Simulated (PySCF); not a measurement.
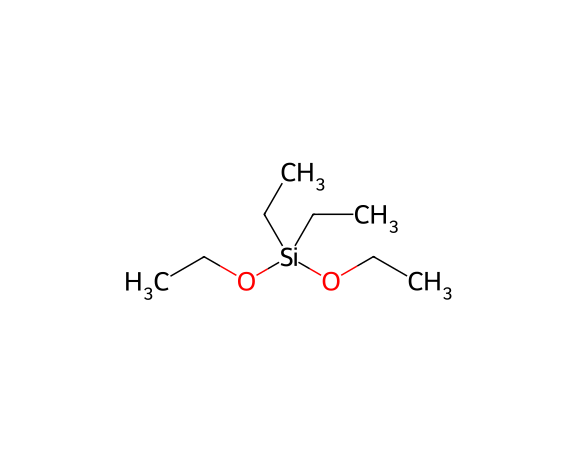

The drawing above gives the connectivity. Computed geometry: PBE0-D3(BJ)/def2-SVP optimisation. No frequency run is at hand to confirm it as a minimum.

Describe the 3D structure.

The molecule is C8H20O2Si. As SMILES it reads `CCO[Si](CC)(CC)OCC`. It has no ring. Among its groups: Si–O bond. The point group is C1.

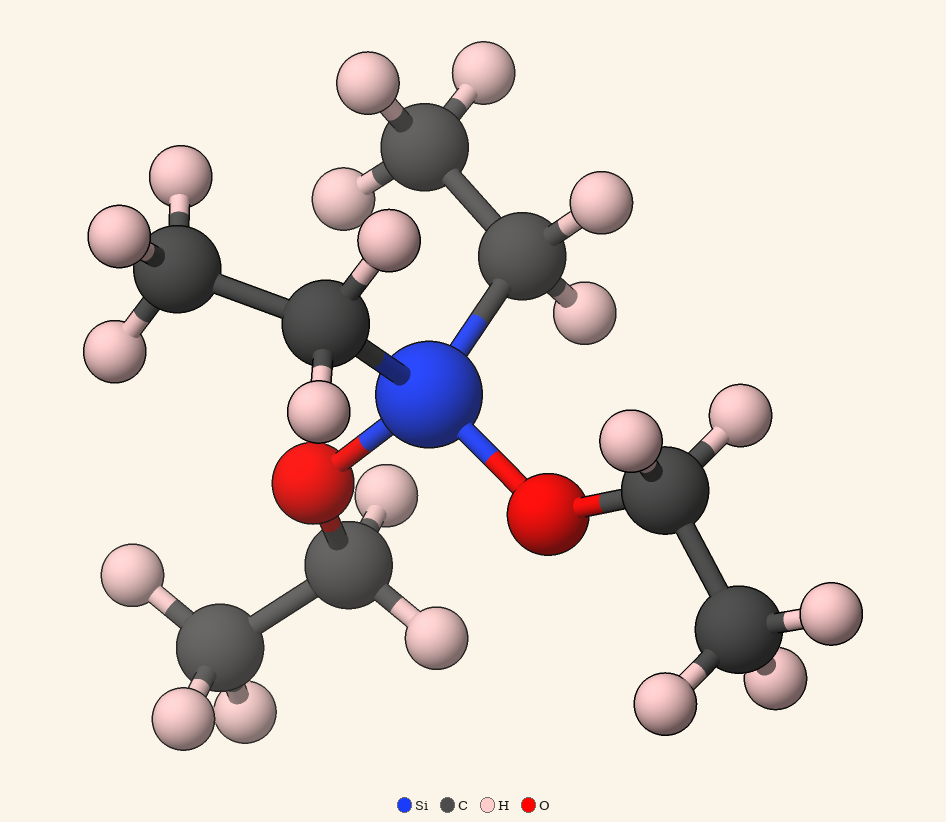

Timing: the PBE0-D3(BJ)/def2-SVP geometry optimisation behind this (31 atoms in its input) needed 5.8 min of wall time on 2 threads of AMD EPYC 7R43, with a peak memory of 1.6 GiB. The host was shared, so the time is rough.
